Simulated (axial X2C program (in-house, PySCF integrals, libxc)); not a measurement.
Relativistic diatomic calculation for AcLi⁺

AcLi⁺, single determinant with Ω = 1/2. The distance is the PBE0 minimum at charge 1. Computed at this level: expectation values, HF and Kohn-Sham, two-component X2C with atomic mean-field Coulomb and Gaunt terms, Ac dyall-cv3z, Li dyall-cv3z (cores contracted) (axial X2C program (in-house, PySCF integrals, libxc)).

### Input file
```
{"zs": [89, 3], "q": 1, "bas": ["dyall-cv3z", "dyall-cv3z"], "r0": 3.19, "levels": ["PBE0", "HF", "BP86", "B3LYP", "TPSSh"], "nst": 2}
```

The line is the task of a batch: nuclear charges, charge, bases, the levels to run, a first guess of the distance and further settings. This report covers the levels named above. The log is that of the reference distance, started from orbitals converged before.

Hardware: 1 thread of AMD EPYC (Zen 2), 12 GiB of memory available, shared host.

Launched within a batch (the task file carries these settings):
```bash
python <driver script> task.json out
```

### Log
```
two-component X2C + atomic mean field  PBE0
basis functions 243  fitting functions 1127  grid points 5089
iter        total energy     max residual
   1     -25739.546835363     3.44e-05
   2     -25739.546835363     1.40e-06
converged
one-electron -35016.60283742  Coulomb 9722.25503765  exact exchange -112.90483979  xc functional -345.74727947  nuclear repulsion 40.55405147  atomic mean-field constant -27.10096779
```

### Expectation values by level of theory

```csv
quantity,PBE0,HF,BP86,B3LYP,TPSSh
effective field for an electron dipole moment (GV/cm),−18.4,−5.45,−18.3,−17.7,−18.6
field gradient at the first nucleus (a.u.),−2.51,−2.90,−2.61,−2.47,−2.68
field gradient at the second nucleus (a.u.),−0.0163,−0.0145,−0.0163,−0.0158,−0.0163
"A∥/gI, first nucleus (MHz)",2790,1980,2820,2700,3720
"A∥/gI, second nucleus (MHz)",44.3,74.3,42.3,53.9,36.0
```

Each column comes from one determinant, in a basis with contracted cores. The levels disagree widely: the effective field runs from −18.6 to −5.45 GV/cm and A∥/gI at the second nucleus runs from 36.0 to 74.3 MHz. They may not all have settled in the same state, and these values aren't reliable properties of the molecule.

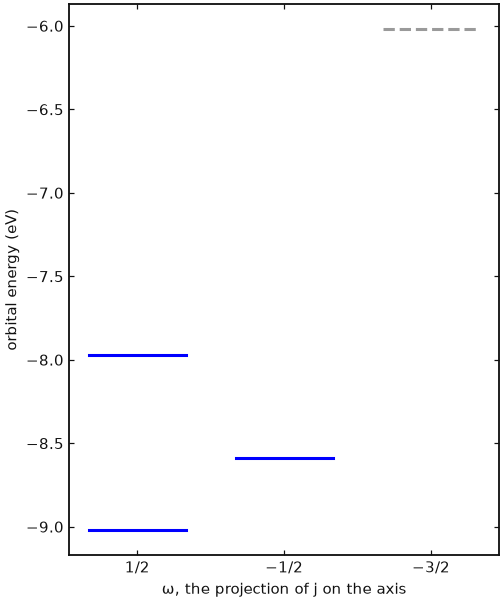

Fig. 1: Orbital energies (PBE0) near the frontier at 3.48 Å, filled (solid) and empty (dashed). The highest filled spinor (1/2; 71 % Ac d, 15 % Ac s) lies at −7.97 eV, the lowest empty one (−3/2; 99 % Ac d) at −6.02 eV.

### Results in brief

- outcome: converged; the levels of theory disagree widely
- wall time: 8.3 s
- peak memory: 0.46 GiB
